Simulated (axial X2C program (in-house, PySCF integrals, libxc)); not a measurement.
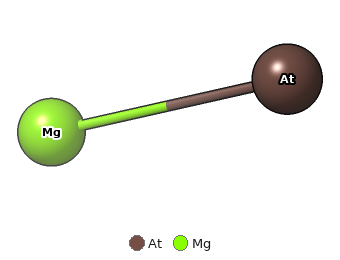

Figure 1. The molecule at the reference distance of 3.054 Å.

## Relativistic diatomic calculation for AtMg⁻

AtMg⁻. The reference is closed-shell AtMg⁻; the roots are vertical excitation energies. The distance is the PBE0 minimum at charge −1. Computed at this level: EOM-EE-CCSD, two-component X2C with atomic mean-field Coulomb and Gaunt terms, At dyall-acv3z, Mg dyall-acv3z (cores contracted) (axial X2C program (in-house, PySCF integrals, libxc)).

## The input
```
{"zs": [85, 12], "q": -1, "bas": ["dyall-acv3z", "dyall-acv3z"], "r0": 2.86, "eom": "ee", "thr": -1.0, "nmax": 88}
```

The line is the task of a batch: nuclear charges, charge, bases, a first guess of the distance and further settings. This report covers the levels named above. The log is that of the reference distance 3.054 Å.

The run was one of a batch that the task file lists, launched with:
```bash
python <driver script> task.json out
```

## Output
```
two-component X2C + atomic mean field  HF
basis functions 264  fitting functions 1257  grid points 5081
iter        total energy     max residual
   1     -23078.356279774     1.16e+00
   2     -23078.389355843     1.23e-02
   3     -23078.390011557     1.93e-02
   4     -23078.390094734     3.27e-03
   5     -23078.390109983     1.20e-03
   6     -23078.390111469     4.03e-04
   7     -23078.390111657     2.83e-05
   8     -23078.390111686     4.97e-05
   9     -23078.390111691     2.05e-05
  10     -23078.390111692     2.70e-06
  11     -23078.390111692     4.27e-06
  12     -23078.390111692     7.63e-07
converged
one-electron -31859.08481607  Coulomb 9058.06233259  exact exchange -431.11508805  xc functional 0.00000000  nuclear repulsion 176.73895060  atomic mean-field constant -22.99149076
correlated 10  virtual 340  natural virtual 88  E(MP2) -0.166098059  MP2 remainder -0.019745192
iter   CCSD correlation   residual
   1     -0.161580892   1.40e-01
   2     -0.168424544   6.08e-02
   3     -0.168796215   1.92e-02
   4     -0.168843343   7.49e-03
   5     -0.168863479   2.28e-03
   6     -0.168860062   8.60e-04
   7     -0.168860615   3.17e-04
   8     -0.168863394   1.35e-04
   9     -0.168863347   6.71e-05
  10     -0.168863234   3.40e-05
  11     -0.168863036   1.93e-05
  12     -0.168862925   9.76e-06
  13     -0.168862899   4.47e-06
  14     -0.168862896   1.82e-06
(T) -0.0060979869777682055  T1 0.0190  D1 0.0341  max T2 0.075
EOM-EE-CCSD roots
2*Omega      energy/Eh   energy/eV  one-particle weight
    0       0.06226485      1.6943      0.967
    0       0.06245757      1.6996      0.966
    0       0.08092299      2.2020      0.951
    0       0.08583914      2.3358      0.935
    0       0.08917642      2.4266      0.945
    2       0.06308624      1.7167      0.966
    2       0.08087489      2.2007      0.951
    2       0.08551963      2.3271      0.932
    2       0.08930755      2.4302      0.944
    4       0.06396779      1.7407      0.966
    4       0.09433006      2.5669      0.941
    4       0.13820623      3.7608      0.933
    6       0.14608192      3.9751      0.913
```

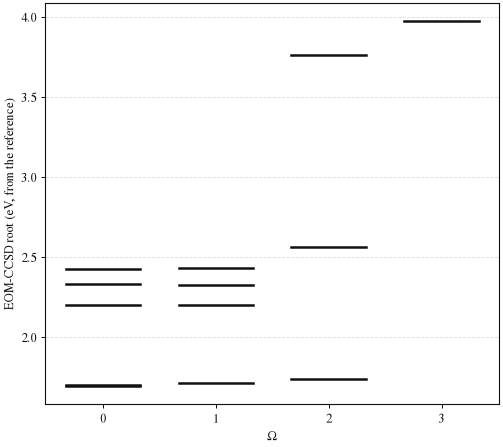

Figure 2. EOM-CCSD roots by Ω at 3.05 Å. The lowest has Ω = 0 and lies at 1.694 eV, with one-particle weight 0.97.

## Summary

- outcome: converged
- HF energy of the reference AtMg⁻: −23078.39011 hartree
- MP2 energy of the reference AtMg⁻: −23078.55621 hartree
- CCSD energy of the reference AtMg⁻ (with the MP2 share of the virtual spinors left out of the coupled-cluster step): −23078.57872 hartree
- CCSD(T) energy of the reference AtMg⁻: −23078.58482 hartree
- T1 diagnostic (spinor form; for a closed shell √2 times the usual value): 0.019
- hardware: 1 thread of AMD EPYC (Zen 5), 128 GiB of memory available, shared host
- wall time: 23 s
- peak memory: 0.75 GiB
